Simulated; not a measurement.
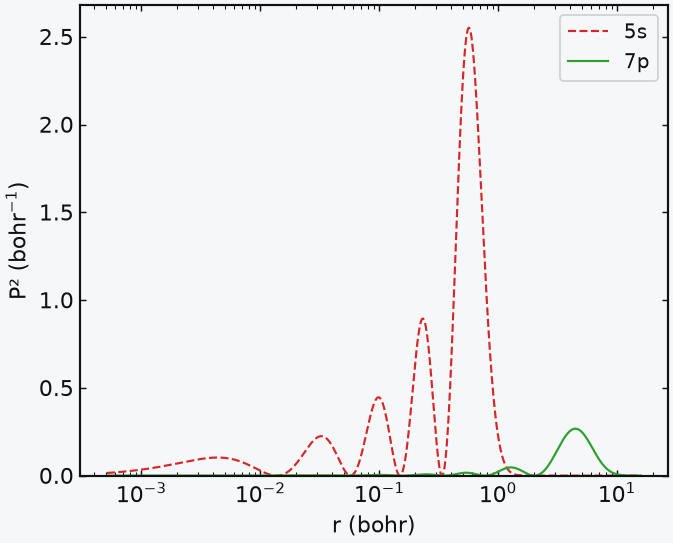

System: Cf⁺ (Z = 98, 97 electrons), configuration [Rn] 5f10 7p1. Theory: scalar-relativistic Kohn-Sham, r2SCAN, spin-unpolarised, spherical densities, finite nucleus (computed with the in-house radial solver).

```
Z 98
configuration [Rn] 5f10 7p1
relativity scalar-relativistic
functional r2scan,r2scan
spin unpolarised
nucleus finite rms 5.8435 fm
c 137.035999084
```

The run was one of a batch (task.json lists them), launched with:
```bash
python run_ks.py task.json out
```

The plot shows the radial probability densities P² of 7p and 5s.

**Describe it and give its main numbers.**

5s: outer maximum at 0.565 bohr, ⟨r⟩ = 0.591 bohr, 4 nodes, eigenvalue −414.8 eV; 7p: outer maximum at 4.44 bohr, ⟨r⟩ = 5.00 bohr, 5 nodes, eigenvalue −5.86 eV.

Run time: the run behind this needed 0.16 s of wall time on one thread of Arm Neoverse V2. The host was shared with other jobs.
